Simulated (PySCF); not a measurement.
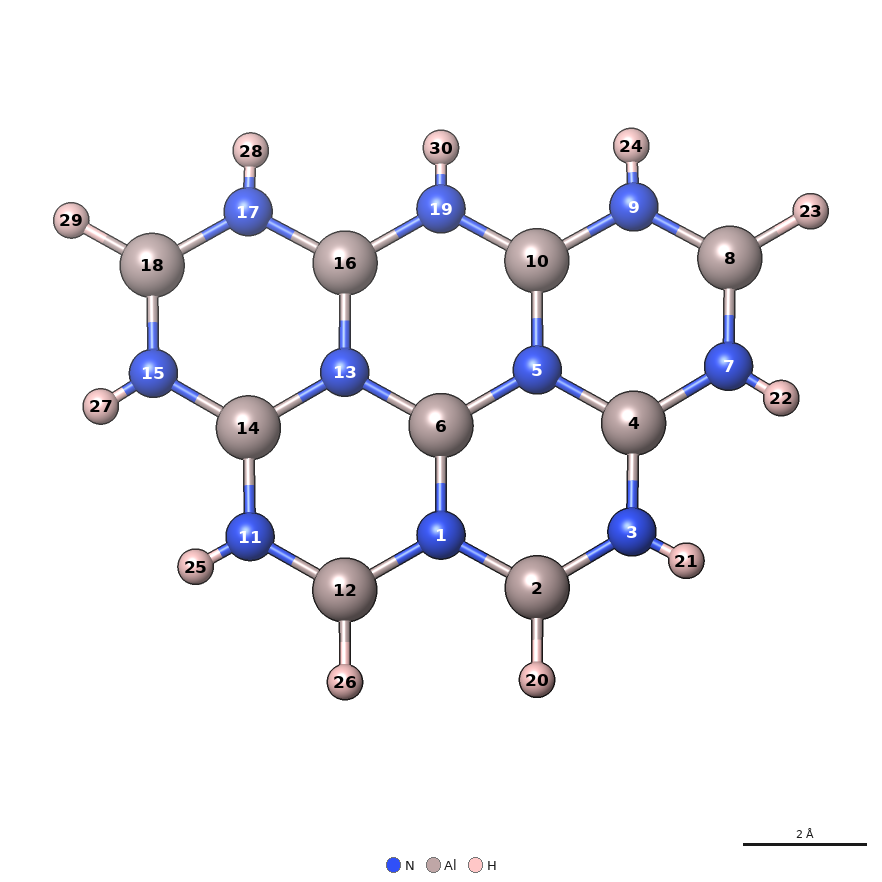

Orthographic view. Distant atoms are faded towards the background colour. Geometry: a distorted geometry made from a computed GFN2-xTB structure, not a minimum.

List the bonded neighbours of every atom.

N1: Al2, Al6, Al12
Al2: N1, N3, H20
N3: Al2, Al4, H21
Al4: N3, N5, N7
N5: Al4, Al6, Al10
Al6: N1, N5, N13
N7: Al4, Al8, H22
Al8: N7, N9, H23
N9: Al8, Al10, H24
Al10: N5, N9, N19
N11: Al12, Al14, H25
Al12: N1, N11, H26
N13: Al6, Al14, Al16
Al14: N11, N13, N15
N15: Al14, Al18, H27
Al16: N13, N17, N19
N17: Al16, Al18, H28
Al18: N15, N17, H29
N19: Al10, Al16, H30
(terminal hydrogens appear only as neighbours)

The run behind this (30 atoms in its input) took 3.8 min (wall time) on one thread of Arm Neoverse N1, with a peak memory of 0.68 GiB. The host was shared with other jobs, which can slow a run.
